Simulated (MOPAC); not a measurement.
# AM1 run of CH8GaN (SMILES C[NH2+][GaH3-])

Aim: the vertical ionisation energy of CH8GaN at AM1, from 2 runs. 

The results are computed with MOPAC 23.2.5.

3 further runs of the same task are left out: 1 that didn't finish, 2 set aside as unsound or not needed.

### 1 Starting point

CH8GaN: 11 atoms, total charge 0, spin state singlet. As SMILES, `C[NH2+][GaH3-]`. The shape was relaxed beforehand at AM1.

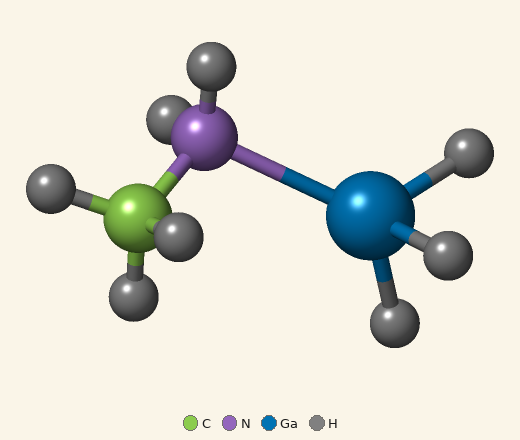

Viewed from a chosen angle; carbon green, nitrogen purple, gallium blue, hydrogen grey.

### 2 The harmonic vibrations at AM1

job.mop reads:

```
am1 thermo(298,398,100) force threads=1 aux(precision=6)
CH8GaN frequencies
C[NH2+][GaH3-]
C 1.129663 1 -0.748639 1 0.421256 1
N 0.481658 1 0.538514 1 0.523006 1
Ga -1.373715 1 0.372689 1 -0.699948 1
H 2.091158 1 -0.802759 1 1.001188 1
H 1.354657 1 -0.962992 1 -0.659239 1
H 0.435184 1 -1.542124 1 0.811304 1
H 0.247666 1 0.752043 1 1.476121 1
H 1.068555 1 1.269105 1 0.161646 1
H -1.428594 1 0.042217 1 -2.227952 1
H -2.568893 1 -0.592799 1 -0.406066 1
H -2.350147 1 1.580662 1 -0.889704 1
```

Started as:

```sh
$ mopac job.mop
```

job.out:

```text
MOPAC v23.2.5
AM1 CALCULATION RESULTS
[...]
           Empirical Formula: C H8 N Ga  =    11 atoms
      MOLECULAR POINT GROUP   :   Cs
[...]
 DIPOLE           X         Y         Z       TOTAL
 POINT-CHG.    -1.404    -2.741     0.001     3.079
 HYBRID        -0.074    -1.033     0.000     1.036
 SUM           -1.478    -3.774     0.002     4.053
          GRADIENT NORM =   0.03999
[...]
          ZERO POINT ENERGY      51.946 KCAL/MOL
[...]
 FREQUENCY           109.53         C  1 -- N  2         +21.5% (358.7%)      0.0%
[...]
 FREQUENCY           112.41         C  1 -- N  2         +19.2% (655.1%)      0.1%
[...]
 FREQUENCY          3006.25         C  1 -- H  6         +48.4% ( 72.2%)     97.4%
[...]
 FREQUENCY          3093.46         C  1 -- H  6         +35.7% ( 57.7%)     96.8%
[...]
 FREQUENCY          3390.96         N  2 -- H  7         +49.2% ( 72.2%)     97.3%
[...]
 FREQUENCY          3450.58         N  2 -- H  7         +49.7% ( 69.4%)     97.8%
[...]
   TEMP. (K)   PARTITION FUNCTION   H.O.F.    ENTHALPY  HEAT CAPACITY ENTROPY
                                   KCAL/MOL   CAL/MOLE    CAL/K/MOL  CAL/K/MOL
 298.00  VIB.     0.3706D+02                  2649.7051    16.8697    16.0703
         ROT.     0.6099D+05                   888.2803     2.9808    24.8768
         INT.     0.2260D+07                  3537.9854    19.8505    40.9471
         TRA.     0.1023D+28                  1480.4672     4.9680    39.8274
         TOT.                      -26.160    5018.4526    24.8185    80.7745
 298.00  VIB.     0.3706D+02                  2649.7051    16.8697    16.0703
         ROT.     0.6099D+05                   888.2803     2.9808    24.8768
[...]
           FORCE CONSTANT IN CARTESIAN COORDINATES (Millidynes/A)
    ATOM   CHEMICAL       X               Y               Z
   NUMBER   SYMBOL  FORCE CONSTANT  FORCE CONSTANT  FORCE CONSTANT
      1       C        9.856045        7.782059        8.283342
      2       N       10.093515        4.890970        9.659290
      3      Ga        2.011481        2.737030        1.979416
      4       H        1.471676        4.435174        0.639969
      5       H        1.304306        1.657256        3.615349
      6       H        1.304619        1.657553        3.614738
      7       H        1.782504        1.623179        4.734518
      8       H        1.782932        1.623530        4.733739
      9       H        0.205810        0.820172        0.891142
     10       H        0.205879        0.820294        0.890951
[...]
 * JOB ENDED NORMALLY *
[...]
```

It took 0.26 s on 1 thread of Intel Xeon Platinum 8259CL at 2.50GHz (Skylake/Cascade Lake), shared host.

### 3 The doublet cation: a single-point energy at AM1

input.mop reads:

```
DISP CHARGE=1 UHF 1SCF AM1 AUX(PRECISION=9) THREADS=1
CH8GaN

C 1.129663 1 -0.748639 1 0.421256 1
N 0.481658 1 0.538514 1 0.523006 1
Ga -1.373715 1 0.372689 1 -0.699948 1
H 2.091158 1 -0.802759 1 1.001188 1
H 1.354657 1 -0.962992 1 -0.659239 1
H 0.435184 1 -1.542124 1 0.811304 1
H 0.247666 1 0.752043 1 1.476121 1
H 1.068555 1 1.269105 1 0.161646 1
H -1.428594 1 0.042217 1 -2.227952 1
H -2.568893 1 -0.592799 1 -0.406066 1
H -2.350147 1 1.580662 1 -0.889704 1
```

Started as:

```sh
$ mopac input.mop
```

input.out:

```text
MOPAC v23.2.5
AM1 CALCULATION RESULTS
[...]
           Empirical Formula: C H8 N Ga  =    11 atoms
      MOLECULAR POINT GROUP   :   Cs
[...]
     SCF FIELD WAS ACHIEVED
[...]
                              SUM =        208.73891 KCAL/MOL = FINAL HEAT OF FORMATION
          TOTAL ENERGY            =       -495.74388 EV
          ELECTRONIC ENERGY       =      -1526.56818 EV
          CORE-CORE REPULSION     =       1030.82430 EV
          COSMO AREA              =        110.91 SQUARE ANGSTROMS
          COSMO VOLUME            =         94.08 CUBIC ANGSTROMS
          IONIZATION POTENTIAL    =         16.378707 EV
          ALPHA SOMO LUMO (EV)    =        -16.692 -4.834
          BETA  SOMO LUMO (EV)    =        -16.379 -9.699
          NO. OF ALPHA ELECTRONS  =         10
          NO. OF BETA  ELECTRONS  =          9
          MOLECULAR WEIGHT        =        103.8159         POINT GROUP:  Cs
[...]
                             CARTESIAN COORDINATES
   1    C        1.129663000    -0.748639000     0.421256000
   2    N        0.481658000     0.538514000     0.523006000
   3   Ga       -1.373715000     0.372689000    -0.699948000
   4    H        2.091158000    -0.802759000     1.001188000
   5    H        1.354657000    -0.962992000    -0.659239000
   6    H        0.435184000    -1.542124000     0.811304000
   7    H        0.247666000     0.752043000     1.476121000
   8    H        1.068555000     1.269105000     0.161646000
   9    H       -1.428594000     0.042217000    -2.227952000
  10    H       -2.568893000    -0.592799000    -0.406066000
  11    H       -2.350147000     1.580662000    -0.889704000
           Empirical Formula: C H8 N Ga  =    11 atoms
[...]
              NET ATOMIC CHARGES AND DIPOLE CONTRIBUTIONS
  ATOM NO.   TYPE          CHARGE      No. of ELECS.   s-Pop       p-Pop
    1          C          -0.212224        4.2122     1.25235     2.95988
    2          N          -0.030640        5.0306     1.49099     3.53965
    3         Ga          -0.212153        3.2122     0.05800     3.15415
    4          H           0.204029        0.7960     0.79597
    5          H           0.166553        0.8334     0.83345
    6          H           0.166740        0.8333     0.83326
    7          H           0.250028        0.7500     0.74997
    8          H           0.250269        0.7497     0.74973
    9          H           0.157633        0.8424     0.84237
   10          H           0.154423        0.8456     0.84558
   11          H           0.105341        0.8947     0.89466
 DIPOLE           X         Y         Z       TOTAL
 POINT-CHG.     4.611    -0.791     2.559     5.332
 HYBRID         0.265     0.279     0.272     0.471
 SUM            4.875    -0.512     2.831     5.661
[...]
                    (S**2)  =    0.798404
[...]
 * JOB ENDED NORMALLY *
[...]
```

It took 0.14 s on 1 thread of Intel Xeon Platinum 8259CL at 2.50GHz (Skylake/Cascade Lake), shared host.

### 4 Summary of results

At AM1:

| quantity | value |
| --- | --- |
| run 2, AM1: heat of formation | -26.2 kcal/mol |
| run 2, AM1: lowest harmonic wavenumber | 110 cm⁻¹ |
| run 2, AM1: highest harmonic wavenumber | 3451 cm⁻¹ |
| run 2, AM1: zero-point energy | 217.3 kJ/mol |
| doublet cation: total energy | -18.21825 Eh |
| doublet cation: HOMO energy (over α and β) | -16.38 eV |
| doublet cation: LUMO energy (over α and β) | -9.70 eV |
| doublet cation: heat of formation | 208.7 kcal/mol |
| doublet cation: ⟨S²⟩ | 0.798 |
| vertical ionisation energy (to the doublet cation) | 10.186 eV |

Removing an electron at fixed nuclei costs 10.19 eV (983 kJ/mol). All 27 modes (run 2, AM1) are real, so the shape is a minimum at this level.
